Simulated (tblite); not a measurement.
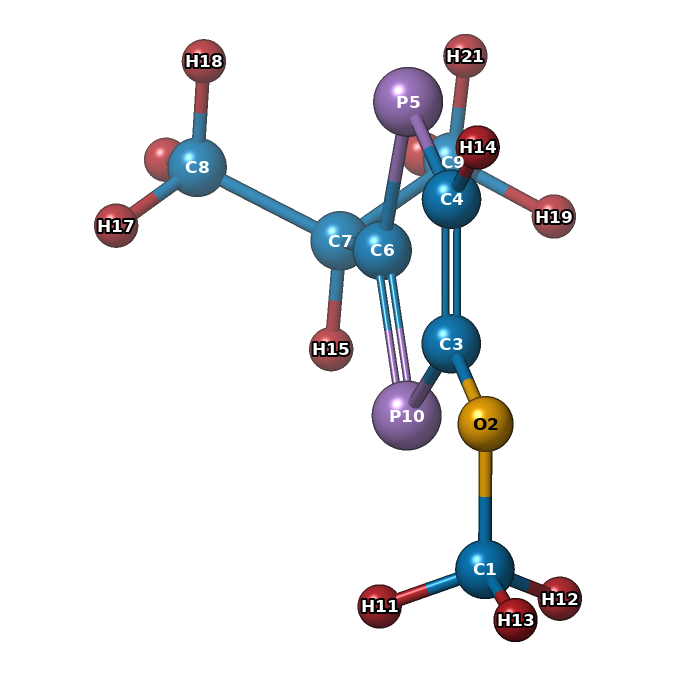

C7 lies behind C6. The molecule seen a little off the C6–C7 bond, C6 in front. Atoms fade into the background with distance from the viewer. The species has charge −1 and is a spin singlet. Computed geometry: GFN2-xTB optimisation. A GFN2-xTB frequency run at this geometry shows a minimum.

Question: What is the torsion angle P5–C6–C7–C8? The sign is positive where the front bond must turn clockwise to cover the back bond.

Answer: −61°, synclinal (gauche).

The GFN2-xTB harmonic vibrations run behind this (21 atoms in its input) took 1.1 s (wall time) on one thread of Arm Neoverse V1, with a peak memory of 0.18 GiB. The host was shared with other jobs.
